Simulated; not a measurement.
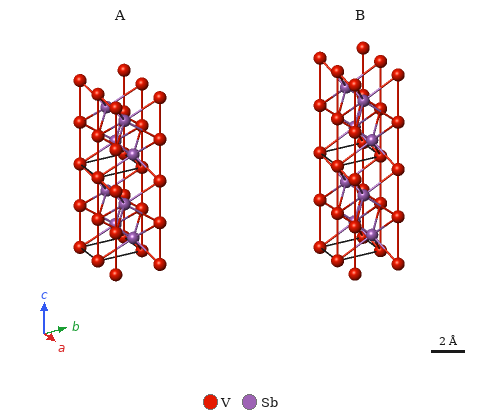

Two geometries of crystalline VSb (a generated structure, set up in P6_3/mmc), drawn at one scale. One is the start of a relaxation, the other its converged end. The picture is a ball-and-stick view of the cell of the calculation, reduced to other axes, repeated 2 × 1 × 2 with one cell outlined, seen slightly off an axis. Lengths and directions refer to the drawn axes.

Method: DFT, PAW plane waves, PBEsol. Settings: plane-wave cutoff 420 eV; k-point mesh 10 × 10 × 7; occupations fermi dirac; smearing width 0.0105 eV; no spin polarisation; cell and atoms relaxed; at most 40 steps.

**Which of the two is the end point?**

Structure B is the relaxed one. The start is a swapped structure. After 9 accepted moves (11 points after the start) the energy has fallen by 86.5 meV per atom. All forces vanish by symmetry, so only the cell relaxes. Pressure: 14.08 GPa at the start and 0.00 GPa at the end. The SCF was repeated twice at an unchanged geometry on a basis and grid sized afresh for the cell, which shifted the energy by 2.4 meV per atom at most. The atoms keep their places relative to the cell (all moves are under 0.005 Å). The drawn cell changes as follows: a = b 3.933 → 3.845 Å (−2.2 %), c 5.278 → 5.986 Å (+13.4 %); the volume changes by +8.4 %. Among the contacts that change: V–V 2.639 → 2.993 Å, Sb–V 2.626 → 2.677 Å. Among the angles between lasting bonds that change: V–Sb–V 60.3° → 68.0°, V–Sb–V 97.0° → 91.8°, V–Sb–V 128.8° → 131.0°. The space group stays P6_3/mmc (No. 194). Cost: 39 s on 2 threads of Intel(R) Xeon(R) 6975P-C (Granite Rapids) (shared host), peak memory 0.48 GiB.
